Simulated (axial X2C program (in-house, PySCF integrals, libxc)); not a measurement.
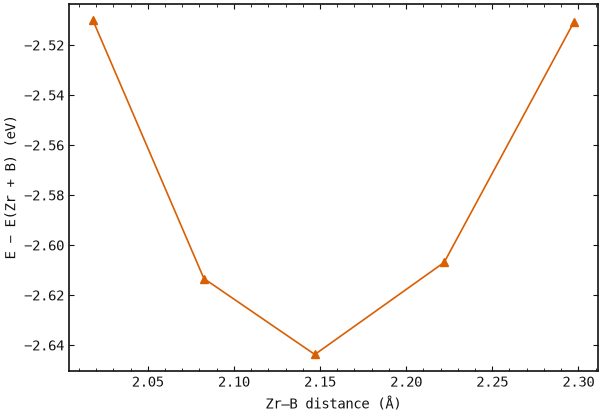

Figure 1. Energy at 5 bond lengths, for one set of occupations held fixed; the line joins the points. A polynomial of degree 3 through 5 points gives rₑ = 2.146 Å, ωₑ = 620.6 cm⁻¹ and Bₑ = 0.3732 cm⁻¹. The minimum lies 2.64 eV below Zr + B, each computed as one determinant at the same level.

# Relativistic diatomic calculation, with input and output: ZrB

System: ZrB, single determinant with M_S = 5/2 and |Λ| = 2.
Method: B97-3, spin-free X2C-1e, Zr dyall-cv3z, B dyall-v3z (cores contracted) (axial X2C program (in-house, PySCF integrals, libxc)).

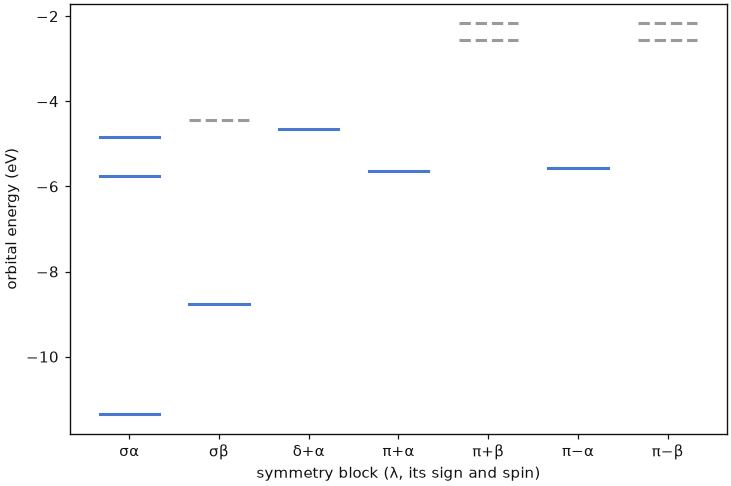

Figure 2. Orbital energies near the frontier at 2.15 Å, filled (solid) and empty (dashed); a label such as π−α means λ = −1 and α spin. The highest filled orbital (δ+α; 99 % Zr d) lies at −4.66 eV, the lowest empty one (σβ; 53 % Zr s, 20 % Zr p) at −4.44 eV.

Input and output of the run follow.

### Input
```
{"zs": [40, 5], "q": 0, "bas": ["dyall-cv3z", "dyall-v3z"], "levels": ["PBE0", "HF", "B97-3"], "cc": true, "r0": 2.39, "thr": -2.0, "nmax": 90, "npts": 10, "nst": 2, "ntry": 6}
```

The line is the task of a batch: nuclear charges, charge, bases, the levels to run, a first guess of the distance and further settings. This report covers B97-3 without spin-orbit coupling. The log is that of the reference distance 2.147 Å.

The run was one of a batch that the task file lists, launched with:
```bash
python <driver script> task.json out
```

### Output
```
spin-free X2C-1e  B97-3
basis functions 203  fitting functions 1000  grid points 5078
iter        total energy     max residual
   1      -3622.759756017     3.24e-02
   2      -3622.761464577     3.91e-03
   3      -3622.761605483     3.33e-03
   4      -3622.761799890     3.95e-03
   5      -3622.761953012     3.70e-03
   6      -3622.762078118     2.96e-03
   7      -3622.762148271     1.11e-03
   8      -3622.762163152     5.21e-04
   9      -3622.762166101     1.59e-04
  10      -3622.762166522     1.29e-04
  11      -3622.762166725     3.77e-05
  12      -3622.762166741     1.37e-05
  13      -3622.762166743     2.89e-06
converged
one-electron -5099.13562083  Coulomb 1545.93261145  exact exchange -31.47803888  xc functional -87.37568866  nuclear repulsion 49.29457018
```

### The points of the curve

| R (Å) | E (hartree) | dipole (D; origin at the first atom, positive when the second is positive) | highest filled (eV) | lowest empty (eV) |
| --- | --- | --- | --- | --- |
| 2.018 | −3622.757256 | −3.30 | −4.60 | −4.33 |
| 2.083 | −3622.761050 | −3.50 | −4.63 | −4.38 |
| 2.147 | −3622.762167 | −3.67 | −4.66 | −4.44 |
| 2.222 | −3622.760813 | −3.84 | −4.69 | −4.50 |
| 2.297 | −3622.757285 | −3.97 | −4.72 | −4.56 |

### Summary

- outcome: converged
- bond length rₑ: 2.146 Å
- ωₑ: 620.6 cm⁻¹
- energy at the minimum: −3622.76216 hartree
- depth below the fragments: 2.64 eV
- largest ⟨S²⟩ along the curve: 8.75
- hardware: 1 thread of Arm Neoverse V2, 128 GiB of memory available, shared host
- wall time: 7.8 s
- peak memory: 0.97 GiB

### Notes

Caveats: 5 of the 10 points asked for were kept.
